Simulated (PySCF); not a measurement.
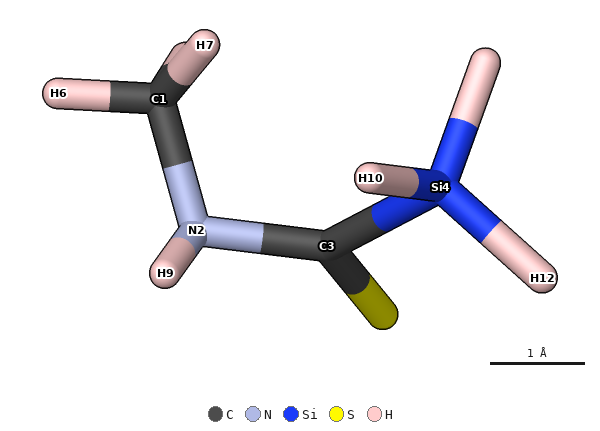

Figure 1. The starting structure (stick view, seen at a tilt; atoms are numbered from 1 in the order of the input).

# Saddle-point search of C₂H₇NSSi

C₂H₇NSSi, SMILES CNC([SiH3])=S, computed with PBE0-D3(BJ)/def2-SVP saddle search from the GFN2-xTB point and Hessian, gas phase (PySCF 2.14.0).

## Input
```
{"job": {"xc": "PBE0", "basis": "def2-SVP", "kind": "refine"}, "charge": 0, "multiplicity": 1}
C     -0.885760     1.911488    -0.322774
N     -0.813073     0.468209    -0.168833
C      0.359054    -0.079423    -0.747922
Si     2.112203     0.382436    -0.134846
S      0.195863    -1.098549    -2.001986
H     -1.789752     2.266474     0.167850
H     -0.015265     2.440543     0.092727
H     -0.952697     2.136044    -1.387113
H     -0.839769     0.227669     0.820002
H      1.976965     0.835044     1.254286
H      2.610531     1.462725    -0.983382
H      2.931081    -0.816863    -0.228893
```

The first line tells a small driver script what to run in PySCF; the rest is the geometry in Å.

Run on 1 CPU thread, shared host.

Run as:
```bash
OMP_NUM_THREADS=1 python <driver script> task.json out
```

## Log
```
step      E/eV     max force
  0    -22369.83708   0.9283
  1    -22369.90817   0.1200
  2    -22369.90951   0.0417
  3    -22369.90866   0.1230
  4    -22369.90980   0.0247
  5    -22369.90999   0.0309
  6    -22369.91004   0.0090
```

## Trajectory as extended XYZ (Å, eV, eV/Å), 7 frames, from step=0 to step=6
```
12
Properties=species:S:1:pos:R:3:forces:R:3 step=0 energy=-22369.83708
C    -0.8858    1.9115   -0.3228    0.1210  -0.5180   0.0680
N    -0.8131    0.4682   -0.1688   -0.0860   0.1350   0.1580
C     0.3591   -0.0794   -0.7479   -0.3470  -0.3540  -0.2310
Si    2.1122    0.3824   -0.1348   -0.8650  -0.2480  -0.2280
S     0.1959   -1.0985   -2.0020    0.3090  -0.0200  -0.1130
H    -1.7898    2.2665    0.1679   -0.2850   0.2230   0.1410
H    -0.0153    2.4405    0.0927    0.1970   0.3180   0.1000
H    -0.9527    2.1360   -1.3871   -0.0570   0.2010  -0.3180
H    -0.8398    0.2277    0.8200    0.0540   0.0100   0.1430
H     1.9770    0.8350    1.2543    0.1190   0.2370   0.5620
H     2.6105    1.4627   -0.9834    0.3410   0.4610  -0.2850
H     2.9311   -0.8169   -0.2289    0.4990  -0.4440   0.0030
12
Properties=species:S:1:pos:R:3:forces:R:3 step=1 energy=-22369.90817
C    -0.8804    1.9080   -0.2998   -0.0290  -0.0290  -0.0680
N    -0.8471    0.4584   -0.1988    0.0240  -0.0390   0.0120
C     0.3244   -0.1056   -0.7750   -0.0430  -0.0640  -0.0920
Si    2.0697    0.3799   -0.1506   -0.0150  -0.0240   0.0300
S     0.2468   -1.1333   -2.0312    0.0060   0.0740   0.0840
H    -1.7679    2.2844    0.2268   -0.0080   0.0120   0.0090
H     0.0116    2.4242    0.1124    0.0240   0.0300   0.0190
H    -0.9738    2.1920   -1.3590   -0.0020   0.0240   0.0190
H    -0.8850    0.1846    0.7840   -0.0040  -0.0020   0.0060
H     1.9929    0.9325    1.2387   -0.0120   0.0260   0.0400
H     2.6499    1.4281   -1.0367    0.0250   0.0540  -0.0550
H     2.9484   -0.8175   -0.1516    0.0340  -0.0610  -0.0050
12
Properties=species:S:1:pos:R:3:forces:R:3 step=2 energy=-22369.90951
C    -0.8877    1.9053   -0.2958    0.0220  -0.0080   0.0080
N    -0.8433    0.4549   -0.1987   -0.0100   0.0080   0.0080
C     0.3286   -0.1012   -0.7803   -0.0140   0.0030   0.0170
Si    2.0765    0.3750   -0.1489   -0.0060   0.0260  -0.0050
S     0.2507   -1.1071   -2.0499    0.0160  -0.0030  -0.0240
H    -1.7783    2.2734    0.2318   -0.0150   0.0040   0.0030
H    -0.0008    2.4265    0.1247   -0.0040   0.0070  -0.0040
H    -0.9786    2.1997   -1.3517   -0.0100  -0.0090  -0.0090
H    -0.8781    0.1802    0.7840    0.0130   0.0060   0.0030
H     1.9911    0.9684    1.2280    0.0150  -0.0200  -0.0330
H     2.6679    1.3985   -1.0663    0.0010  -0.0290   0.0300
H     2.9414   -0.8377   -0.1179   -0.0090   0.0150   0.0070
12
Properties=species:S:1:pos:R:3:forces:R:3 step=3 energy=-22369.90866
C    -0.8995    1.9031   -0.2812   -0.0550  -0.0240  -0.0300
N    -0.8477    0.4497   -0.2136    0.0070   0.0490   0.0440
C     0.3339   -0.0832   -0.7958    0.0100  -0.0320  -0.0610
Si    2.0812    0.3842   -0.1534    0.0800  -0.0390  -0.0250
S     0.2825   -1.0773   -2.0785   -0.0100   0.0370   0.0400
H    -1.7737    2.2616    0.2836    0.0450  -0.0350  -0.0330
H     0.0011    2.4177    0.1179   -0.0100   0.0070  -0.0080
H    -1.0296    2.2135   -1.3304    0.0180  -0.0050   0.0560
H    -0.8872    0.1529    0.7631    0.0050   0.0120  -0.0200
H     1.9951    1.0389    1.1950    0.0110  -0.0020  -0.0340
H     2.7338    1.3377   -1.1105   -0.0460  -0.0760   0.0850
H     2.8995   -0.8630   -0.0372   -0.0550   0.1080  -0.0140
12
Properties=species:S:1:pos:R:3:forces:R:3 step=4 energy=-22369.90980
C    -0.8909    1.9058   -0.2878    0.0110  -0.0220  -0.0020
N    -0.8459    0.4543   -0.2080    0.0030   0.0200   0.0090
C     0.3301   -0.0944   -0.7877   -0.0020   0.0050   0.0120
Si    2.0779    0.3806   -0.1538   -0.0100   0.0090   0.0020
S     0.2631   -1.1071   -2.0527    0.0030  -0.0080  -0.0150
H    -1.7780    2.2673    0.2499   -0.0160   0.0060   0.0060
H    -0.0016    2.4240    0.1307    0.0040   0.0000   0.0020
H    -0.9911    2.2104   -1.3401   -0.0040  -0.0010  -0.0060
H    -0.8895    0.1647    0.7701    0.0010   0.0020  -0.0050
H     1.9963    0.9988    1.2104    0.0010  -0.0040  -0.0030
H     2.6958    1.3746   -1.0821    0.0040  -0.0020  -0.0040
H     2.9231   -0.8433   -0.0898    0.0040  -0.0050   0.0030
12
Properties=species:S:1:pos:R:3:forces:R:3 step=5 energy=-22369.90999
C    -0.8961    1.9047   -0.2779    0.0090   0.0080   0.0090
N    -0.8453    0.4539   -0.2134    0.0060  -0.0130   0.0000
C     0.3331   -0.0866   -0.7954    0.0010   0.0060   0.0000
Si    2.0812    0.3836   -0.1587    0.0280   0.0010   0.0010
S     0.2727   -1.0939   -2.0656   -0.0030  -0.0030   0.0030
H    -1.7869    2.2560    0.2609   -0.0100   0.0080   0.0040
H    -0.0106    2.4232    0.1488    0.0010  -0.0050   0.0010
H    -0.9953    2.2205   -1.3269   -0.0030  -0.0020  -0.0100
H    -0.8953    0.1506    0.7601   -0.0020   0.0000  -0.0070
H     2.0000    1.0395    1.1887    0.0020  -0.0070  -0.0200
H     2.7261    1.3382   -1.1121   -0.0120  -0.0170   0.0200
H     2.9059   -0.8539   -0.0494   -0.0180   0.0250  -0.0020
12
Properties=species:S:1:pos:R:3:forces:R:3 step=6 energy=-22369.91004
C    -0.8973    1.9047   -0.2792   -0.0040   0.0070  -0.0010
N    -0.8445    0.4539   -0.2130   -0.0040  -0.0040  -0.0030
C     0.3339   -0.0857   -0.7958    0.0010  -0.0010   0.0030
Si    2.0819    0.3824   -0.1571   -0.0030   0.0050  -0.0020
S     0.2730   -1.0916   -2.0671    0.0000   0.0000   0.0000
H    -1.7848    2.2574    0.2651    0.0070  -0.0040  -0.0040
H    -0.0086    2.4232    0.1407    0.0000   0.0030   0.0000
H    -1.0039    2.2183   -1.3285    0.0020   0.0000   0.0030
H    -0.8921    0.1522    0.7609    0.0000  -0.0020   0.0050
H     1.9999    1.0368    1.1897    0.0000  -0.0020   0.0000
H     2.7268    1.3385   -1.1065    0.0020   0.0000  -0.0020
H     2.9049   -0.8544   -0.0501    0.0000   0.0000   0.0020
```

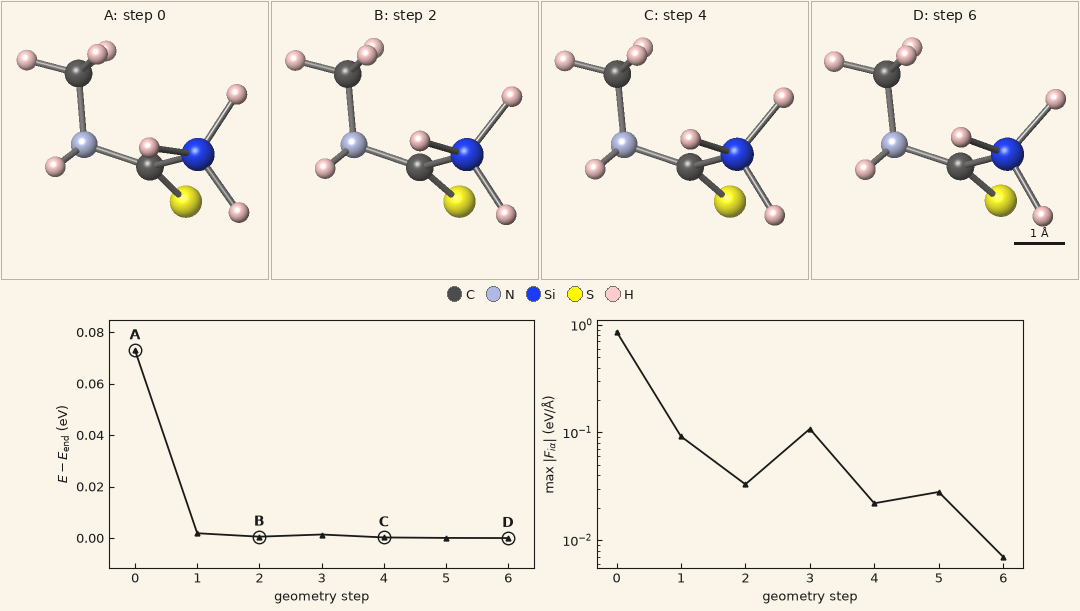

Figure 2. Frames of the saddle-point search (ball-and-stick view, seen at a tilt) above the curves, on which the letters mark them (steps are counted from 0).

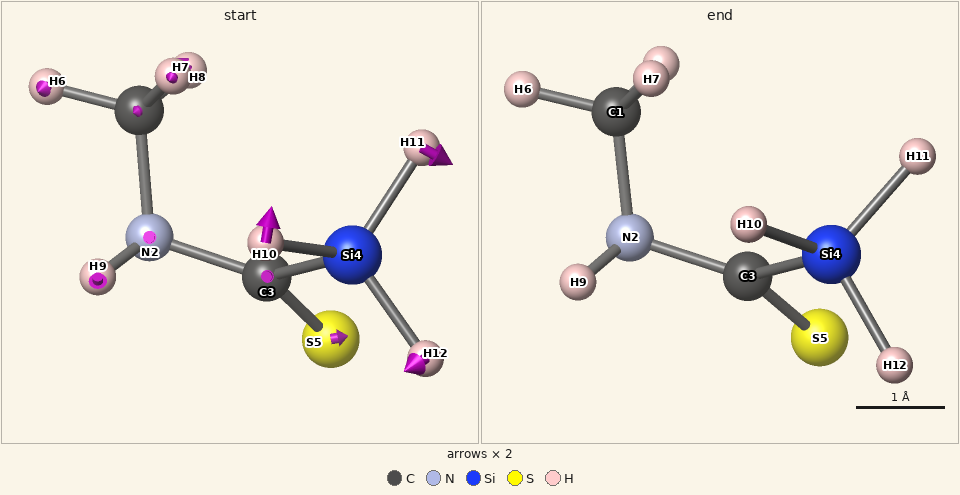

Figure 3. Before (left) and after (right) the saddle-point search, at one scale (ball-and-stick view, seen at a tilt). The pink arrows give the displacements, magnified 2 times. The largest moves after the best rigid fit, 0.21 Å, are those of H10 and H11. Largest moves by element: H 0.21 Å, S 0.10 Å, N 0.06 Å, C 0.05 Å, Si 0.04 Å. Distances before and after: Si4–H11 1.461 → 1.494 Å, Si4–H10 1.467 → 1.500 Å, C1–H7 1.100 → 1.111 Å, C1–H6 1.088 → 1.099 Å. Among the angles that change: C3–Si4–H10 107.1° → 110.8°, N2–C3–S5 118.3° → 121.7°, Si4–C3–S5 119.4° → 116.5°. After 6 geometry steps the energy has fallen by 0.073 eV. The largest force component goes from 0.86 to 0.007 eV/Å. (Atoms are counted from 1 in the order of the input.)

## Results in brief

```csv
quantity,value
outcome,converged
total energy,−822.079038 hartree
wall time,78 s
peak memory,0.55 GiB
```

Hardware: one thread of Arm Neoverse N1. The machine was shared with other jobs.
